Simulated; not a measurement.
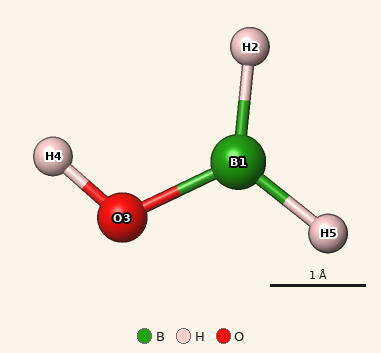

*The input geometry (ball-and-stick view, seen on its broad side; atoms are numbered from 1 in the order of the input).*

Molecular dynamics of BH3O (part 1 of 2)

The run: molecular dynamics of BH3O. Method and program: RKS BLYP-D4/def2-SVP.

One setting was made poor on purpose. It belongs to a series of runs on one base structure; here: dynamics from the start. Figures and captions count atoms from 1; the log counts them from 0 in places.

## Output
```
Engine: dft, x86_64-unknown-linux-gnu
Functional definition: BLYP
  parameter beta = 0.0042
  parameter a = 0.04918
  parameter b = 0.132
  parameter c = 0.2533
  parameter d = 0.349
  exchange = b88_x(beta = beta)
  correlation = lyp_c(a = a, b = b, c = c, d = d)
471 factors; their error is unknown
mean field evaluation 1: about -2765.5241 eV, gradient 4.8e1 eV
mean field evaluation 2: about -2747.1922 eV, gradient 1.1e2 eV
mean field evaluation 4: about -2769.9533 eV, gradient 3.5e0 eV
mean field evaluation 8: about -2769.9769 eV, gradient 1.2e-2 eV
mean field -2769.97694951 eV, -101.7947753365 hartree, gradient 6.9e-5 eV, S^2 0.000000; 0 other end points of the search recorded, 0 dependent functions left out
the calculation of the forces begins
reference -2769.97719436 eV, -101.7947843346 hartree; 8, 8 occupied and 35, 35 virtual orbitals, 471 factors
md step     0: t =     0.00 fs  T =   240.0 K  F+E_penalty+E_count = -2770.05374623 eV  E_kin = 0.155112 eV  (21 SCF iters)
these checks for a lower state are left out or cut short: starts, cluster_reference, orbital_swaps, neighbouring_geometries, increment
471 factors; their error is unknown
mean field evaluation 16: about -2769.8971 eV, gradient 5.8e-2 eV
mean field -2769.89713064 eV, -101.7918420471 hartree, gradient 1.4e-5 eV, S^2 0.000000; 0 other end points of the search recorded, 0 dependent functions left out
[... from here on the field's lines of each further geometry are left out, up to the last ...]
md step     1: t =     2.50 fs  T =   137.5 K  F+E_penalty+E_count = -2769.97394260 eV  E_kin = 0.088845 eV  (24 SCF iters, 5 dispersion substeps)
md step     2: t =     5.00 fs  T =   131.3 K  F+E_penalty+E_count = -2769.93487252 eV  E_kin = 0.084859 eV  (26 SCF iters, 5 dispersion substeps)
md step     3: t =     7.50 fs  T =   130.0 K  F+E_penalty+E_count = -2769.97728323 eV  E_kin = 0.084016 eV  (26 SCF iters, 5 dispersion substeps)
md step     4: t =    10.00 fs  T =    98.7 K  F+E_penalty+E_count = -2769.83428638 eV  E_kin = 0.063791 eV  (25 SCF iters, 5 dispersion substeps)
md step     5: t =    12.50 fs  T =   141.8 K  F+E_penalty+E_count = -2769.85149322 eV  E_kin = 0.091625 eV  (25 SCF iters, 5 dispersion substeps)
md step     6: t =    15.00 fs  T =   210.8 K  F+E_penalty+E_count = -2769.92549381 eV  E_kin = 0.136230 eV  (24 SCF iters, 5 dispersion substeps)
md step     7: t =    17.50 fs  T =   344.2 K  F+E_penalty+E_count = -2769.69084462 eV  E_kin = 0.222481 eV  (30 SCF iters, 5 dispersion substeps)
md step     8: t =    20.00 fs  T =   596.2 K  F+E_penalty+E_count = -2769.24506079 eV  E_kin = 0.385299 eV  (29 SCF iters, 7 dispersion substeps)
md step     9: t =    22.50 fs  T =   515.0 K  F+E_penalty+E_count = -2769.17632940 eV  E_kin = 0.332832 eV  (27 SCF iters, 7 dispersion substeps)
md step    10: t =    25.00 fs  T =   550.1 K  F+E_penalty+E_count = -2769.80825484 eV  E_kin = 0.355516 eV  (29 SCF iters, 7 dispersion substeps)
md step    11: t =    27.50 fs  T =   455.6 K  F+E_penalty+E_count = -2769.84221090 eV  E_kin = 0.294482 eV  (24 SCF iters, 7 dispersion substeps)
md step    12: t =    30.00 fs  T =   405.7 K  F+E_penalty+E_count = -2769.59471461 eV  E_kin = 0.262219 eV  (31 SCF iters, 7 dispersion substeps)
md step    13: t =    32.50 fs  T =   608.4 K  F+E_penalty+E_count = -2769.76768963 eV  E_kin = 0.393203 eV  (26 SCF iters, 7 dispersion substeps)
md step    14: t =    35.00 fs  T =   718.7 K  F+E_penalty+E_count = -2769.06140305 eV  E_kin = 0.464517 eV  (29 SCF iters, 7 dispersion substeps)
md step    15: t =    37.50 fs  T =  2339.3 K  F+E_penalty+E_count = -2768.23616853 eV  E_kin = 1.511862 eV  (26 SCF iters, 7 dispersion substeps)
md step    16: t =    40.00 fs  T =   378.0 K  F+E_penalty+E_count = -2767.02602106 eV  E_kin = 0.244305 eV  (33 SCF iters, 13 dispersion substeps)
md step    17: t =    42.50 fs  T =   631.7 K  F+E_penalty+E_count = -2767.18448783 eV  E_kin = 0.408252 eV  (28 SCF iters, 13 dispersion substeps)
md step    18: t =    45.00 fs  T =  2246.3 K  F+E_penalty+E_count = -2768.27796611 eV  E_kin = 1.451797 eV  (32 SCF iters, 13 dispersion substeps)
md step    19: t =    47.50 fs  T =   829.4 K  F+E_penalty+E_count = -2769.34170875 eV  E_kin = 0.536050 eV  (28 SCF iters, 13 dispersion substeps)
md step    20: t =    50.00 fs  T =   677.1 K  F+E_penalty+E_count = -2769.98275702 eV  E_kin = 0.437600 eV  (26 SCF iters, 13 dispersion substeps)
md step    21: t =    52.50 fs  T =   526.8 K  F+E_penalty+E_count = -2769.54583314 eV  E_kin = 0.340455 eV  (31 SCF iters, 13 dispersion substeps)
md step    22: t =    55.00 fs  T =   852.9 K  F+E_penalty+E_count = -2769.86109032 eV  E_kin = 0.551204 eV  (26 SCF iters, 13 dispersion substeps)
md step    23: t =    57.50 fs  T =  1075.5 K  F+E_penalty+E_count = -2768.96655983 eV  E_kin = 0.695068 eV  (28 SCF iters, 13 dispersion substeps)
md step    24: t =    60.00 fs  T =  3091.0 K  F+E_penalty+E_count = -2767.73204549 eV  E_kin = 1.997726 eV  (30 SCF iters, 13 dispersion substeps)
md step    25: t =    62.50 fs  T =   854.2 K  F+E_penalty+E_count = -2766.61279634 eV  E_kin = 0.552052 eV  (32 SCF iters, 15 dispersion substeps)
md step    26: t =    65.00 fs  T =   534.4 K  F+E_penalty+E_count = -2766.44702379 eV  E_kin = 0.345370 eV  (29 SCF iters, 15 dispersion substeps)
md step    27: t =    67.50 fs  T =  1395.6 K  F+E_penalty+E_count = -2766.98810411 eV  E_kin = 0.901953 eV  (29 SCF iters, 15 dispersion substeps)
md step    28: t =    70.00 fs  T =  3960.8 K  F+E_penalty+E_count = -2768.57178602 eV  E_kin = 2.559849 eV  (32 SCF iters, 15 dispersion substeps)
md step    29: t =    72.50 fs  T = 28918.6 K  F+E_penalty+E_count = -2761.98618051 eV  E_kin = 18.690111 eV  (30 SCF iters, 15 dispersion substeps)
md step    30: t =    75.00 fs  T = 153716.6 K  F+E_penalty+E_count = -2764.18210869 eV  E_kin = 99.347039 eV  (45 SCF iters, 33 dispersion substeps)
md step    31: t =    77.50 fs  T = 138163.2 K  F+E_penalty+E_count = -2763.98214208 eV  E_kin = 89.294845 eV  (34 SCF iters, 57 dispersion substeps)
md step    32: t =    80.00 fs  T = 123168.0 K  F+E_penalty+E_count = -2763.84231823 eV  E_kin = 79.603507 eV  (45 SCF iters, 57 dispersion substeps)
md step    33: t =    82.50 fs  T = 111451.4 K  F+E_penalty+E_count = -2763.57173374 eV  E_kin = 72.031026 eV  (38 SCF iters, 49 dispersion substeps)
md step    34: t =    85.00 fs  T = 100457.6 K  F+E_penalty+E_count = -2763.43545325 eV  E_kin = 64.925771 eV  (31 SCF iters, 49 dispersion substeps)
md step    35: t =    87.50 fs  T = 91927.1 K  F+E_penalty+E_count = -2763.58026622 eV  E_kin = 59.412480 eV  (31 SCF iters, 49 dispersion substeps)
md step    36: t =    90.00 fs  T = 84551.1 K  F+E_penalty+E_count = -2763.90180235 eV  E_kin = 54.645383 eV  (31 SCF iters, 49 dispersion substeps)
md step    37: t =    92.50 fs  T = 77293.9 K  F+E_penalty+E_count = -2764.20069551 eV  E_kin = 49.955023 eV  (29 SCF iters, 49 dispersion substeps)
md step    38: t =    95.00 fs  T = 69943.4 K  F+E_penalty+E_count = -2764.27942313 eV  E_kin = 45.204404 eV  (31 SCF iters, 49 dispersion substeps)
md step    39: t =    97.50 fs  T = 63556.0 K  F+E_penalty+E_count = -2764.20864039 eV  E_kin = 41.076221 eV  (31 SCF iters, 49 dispersion substeps)
the calculation of the forces begins
reference -2764.11412978 eV, -101.5793206857 hartree; 8, 8 occupied and 35, 35 virtual orbitals, 471 factors
471 factors; their error is unknown
mean field evaluation 352: about -2764.1253 eV, gradient 4.5e-2 eV
mean field -2764.11369614 eV, -101.5793047495 hartree, gradient 7.2e-6 eV, S^2 0.000000; 2 other end points of the search recorded, 0 dependent functions left out
the calculation of the forces begins
reference -2764.11412978 eV, -101.5793206857 hartree; 8, 8 occupied and 35, 35 virtual orbitals, 471 factors
md step    40: t =   100.00 fs  T = 57962.2 K  F+E_penalty+E_count = -2764.18169688 eV  E_kin = 37.460961 eV  (72 SCF iters, 49 dispersion substeps)
```

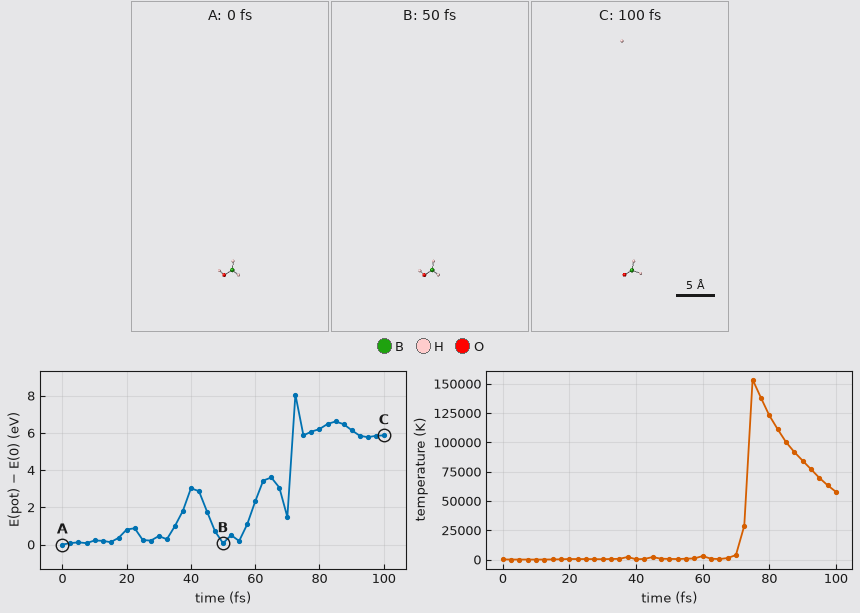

*Frames of the molecular dynamics (ball-and-stick, seen at a tilt) above the curves, on which the letters mark them.*

The trajectory kept here has 41 frames over 100 fs. The temperature starts at 240 K, ranges from 99 to 153717 K and averages 53051 K over the second half. The potential energy ends 5.872 eV above its first value. After an unweighted best fit of the last frame on the first, the root-mean-square displacement is 11.87 Å, and H4 has moved furthest (23.59 Å).

```
Total energy: -2764.18213052 eV, -101.5818196667 hartree
Atom 0 at    -0.494989    -0.128235    -0.286821 Å, force    -1.913421    -0.983186     2.748613 eV/Å
Atom 1 at     0.098591    -0.199479     0.816234 Å, force     0.093346    -0.000789    -0.082097 eV/Å
Atom 2 at    -0.042972     0.244138    -1.367292 Å, force     0.437582     0.487766    -1.801897 eV/Å
Atom 3 at    21.782321    -0.304500    21.902332 Å, force     0.000001     0.000001    -0.000003 eV/Å
Atom 4 at    -1.781431    -0.543868     0.160779 Å, force     1.382492     0.496209    -0.864617 eV/Å
Dipole moment:    -0.069368    -0.115408     0.400937 e Å
```

## Trajectory as extended XYZ (Å, eV, eV/Å), 41 frames, from step=0 to step=40
```
5
Properties=species:S:1:pos:R:3:forces:R:3 step=0 time_fs=0.0 energy=-2770.05375 temperature=240.0
B    -0.0442   -0.0668   -0.0746    0.0016   0.0013  -0.0011
H     0.1322   -0.1334    1.1297   -0.0007  -0.0006   0.0008
O     0.9465   -0.3789   -0.9493   -0.0015  -0.0008  -0.0010
H     1.7763   -0.6504   -0.5119    0.0008   0.0004   0.0009
H    -1.0993    0.2775   -0.5638   -0.0003  -0.0002   0.0004
5
Properties=species:S:1:pos:R:3:forces:R:3 step=1 time_fs=2.5 energy=-2769.97394 temperature=137.5
B    -0.0394   -0.0772   -0.0660   -1.2064   0.2074  -1.5149
H     0.0880   -0.1411    1.0945    0.3718  -0.0907   1.1663
O     0.9508   -0.3715   -0.9512   -1.2377   0.4003  -0.2939
H     1.7289   -0.6413   -0.4787    1.3694  -0.4068   0.5161
H    -1.1525    0.2359   -0.5393    0.7030  -0.1102   0.1265
5
Properties=species:S:1:pos:R:3:forces:R:3 step=2 time_fs=5.0 energy=-2769.93487 temperature=131.3
B    -0.0443   -0.0881   -0.0631   -1.0782   0.0392  -0.4882
H     0.0731   -0.1603    1.1386    0.3125  -0.0282   0.1784
O     0.9512   -0.3657   -0.9508    1.6047  -0.6447   1.7303
H     1.7730   -0.6657   -0.3967   -1.5113   0.6639  -1.4243
H    -1.1695    0.1954   -0.5157    0.6723  -0.0303   0.0037
5
Properties=species:S:1:pos:R:3:forces:R:3 step=3 time_fs=7.5 energy=-2769.97728 temperature=130.0
B    -0.0546   -0.0966   -0.0618   -0.0959  -0.2805   0.6967
H     0.0762   -0.1797    1.1965    0.1743   0.0552  -0.9304
O     0.9588   -0.3650   -0.9416    0.2259  -0.1806   1.1935
H     1.7337   -0.6507   -0.3891   -0.2410   0.2295  -0.6973
H    -1.1464    0.1618   -0.5017   -0.0635   0.1764  -0.2624
5
Properties=species:S:1:pos:R:3:forces:R:3 step=4 time_fs=10.0 energy=-2769.83429 temperature=98.7
B    -0.0648   -0.1027   -0.0554    0.9233  -0.5139   0.7623
H     0.0793   -0.1921    1.1999    0.1156   0.0662  -0.9230
O     0.9675   -0.3659   -0.9273   -3.6909   1.2223  -1.2360
H     1.6723   -0.6305   -0.4168    3.5343  -1.1498   1.9213
H    -1.1168    0.1426   -0.5023   -0.8823   0.3752  -0.5246
5
Properties=species:S:1:pos:R:3:forces:R:3 step=5 time_fs=12.5 energy=-2769.85149 temperature=141.8
B    -0.0697   -0.1107   -0.0433    0.3165  -0.2458  -0.7519
H     0.0802   -0.1978    1.1476    0.0906  -0.0078   0.3209
O     0.9644   -0.3626   -0.9212    1.8760  -0.9281   2.5107
H     1.7969   -0.6876   -0.3299   -2.2678   1.0386  -1.9586
H    -1.1444    0.1519   -0.5308   -0.0153   0.1431  -0.1210
5
Properties=species:S:1:pos:R:3:forces:R:3 step=6 time_fs=15.0 energy=-2769.92549 temperature=210.8
B    -0.0708   -0.1160   -0.0353   -0.5901   0.1066  -2.2540
H     0.0750   -0.2023    1.1138    0.1484  -0.0943   1.3850
O     0.9690   -0.3604   -0.9064    0.8367  -0.5702   1.6401
H     1.7718   -0.6806   -0.3591   -1.2336   0.6576  -1.1414
H    -1.1766    0.1655   -0.5676    0.8386  -0.0997   0.3703
5
Properties=species:S:1:pos:R:3:forces:R:3 step=7 time_fs=17.5 energy=-2769.69085 temperature=344.2
B    -0.0723   -0.1150   -0.0416   -0.3730   0.0121  -0.6709
H     0.0743   -0.2185    1.1570   -0.0218   0.0000   0.1493
O     0.9772   -0.3559   -0.8812   -6.2440   2.2448  -3.2989
H     1.6806   -0.6308   -0.4479    6.1265  -2.2238   3.5368
H    -1.1523    0.1725   -0.5768    0.5124  -0.0332   0.2836
5
Properties=species:S:1:pos:R:3:forces:R:3 step=8 time_fs=20.0 energy=-2769.24506 temperature=596.2
B    -0.0728   -0.1148   -0.0577    0.7367  -0.3838   2.5805
H     0.0835   -0.2377    1.2120   -0.3872   0.1477  -1.1041
O     0.9634   -0.3394   -0.8633    4.7640  -1.7483   1.1095
H     1.9620   -0.7171   -0.3185   -4.2265   1.6592  -2.0912
H    -1.0849    0.1837   -0.5651   -0.8870   0.3252  -0.4947
5
Properties=species:S:1:pos:R:3:forces:R:3 step=9 time_fs=22.5 energy=-2769.17633 temperature=515.0
B    -0.0705   -0.1183   -0.0630    0.4475  -0.1950   3.1604
H     0.0763   -0.2384    1.2043   -0.4500   0.0952  -1.0144
O     0.9707   -0.3287   -0.8389    5.4412  -1.8177   0.4282
H     1.9877   -0.6964   -0.3090   -4.3578   1.5900  -1.9710
H    -1.0595    0.2135   -0.5783   -1.0808   0.3275  -0.6031
5
Properties=species:S:1:pos:R:3:forces:R:3 step=10 time_fs=25.0 energy=-2769.80825 temperature=550.1
B    -0.0663   -0.1238   -0.0499   -1.1310   0.7218   0.1213
H     0.0485   -0.2194    1.1407   -0.2134  -0.1347   0.4953
O     1.0021   -0.3239   -0.8127   -3.4534   1.1618  -3.4255
H     1.7586   -0.5751   -0.4085    4.3476  -1.4396   2.4721
H    -1.1003    0.2523   -0.6291    0.4502  -0.3093   0.3369
5
Properties=species:S:1:pos:R:3:forces:R:3 step=11 time_fs=27.5 energy=-2769.84221 temperature=455.6
B    -0.0698   -0.1271   -0.0336   -1.1929   1.0290  -2.1602
H     0.0139   -0.2077    1.1086   -0.1227  -0.2616   1.8252
O     1.0219   -0.3137   -0.7985   -2.1007   0.5697  -1.9226
H     1.7994   -0.5507   -0.3568    2.3593  -0.7491   1.4890
H    -1.1206    0.2660   -0.6720    1.0569  -0.5880   0.7687
5
Properties=species:S:1:pos:R:3:forces:R:3 step=12 time_fs=30.0 energy=-2769.59472 temperature=405.7
B    -0.0848   -0.1259   -0.0270    0.2517   0.5345  -0.4470
H    -0.0212   -0.2105    1.1829   -0.2384  -0.1264   0.0656
O     1.0331   -0.3008   -0.7903    3.2675  -1.0961   1.9608
H     1.9758   -0.5800   -0.2201   -3.7652   1.0649  -2.0076
H    -1.0861    0.2456   -0.6746    0.4845  -0.3769   0.4282
5
Properties=species:S:1:pos:R:3:forces:R:3 step=13 time_fs=32.5 energy=-2769.76769 temperature=608.4
B    -0.1000   -0.1229   -0.0263    2.1953  -0.1764   1.3182
H    -0.0670   -0.2185    1.2611   -0.1407  -0.0222  -1.3426
O     1.0562   -0.2896   -0.7748    1.7196  -0.7229   2.1979
H     1.9226   -0.5413   -0.1933   -2.7475   0.7552  -1.6548
H    -1.0282    0.2079   -0.6503   -1.0267   0.1663  -0.5187
```

The BLYP-D4/def2-SVP dynamics run behind this (5 atoms in its input) took 28 s of wall time on one thread of AMD EPYC 7R43 (Zen 3), with a peak memory of 0.1 GiB. The command was `dft run input.yaml --threads 1 --pin off --max-ram 2048MiB --backend cpu --events-out ev --progress --plain --runs-dir out`. The host was shared, so the time is rough. The program was a development build.
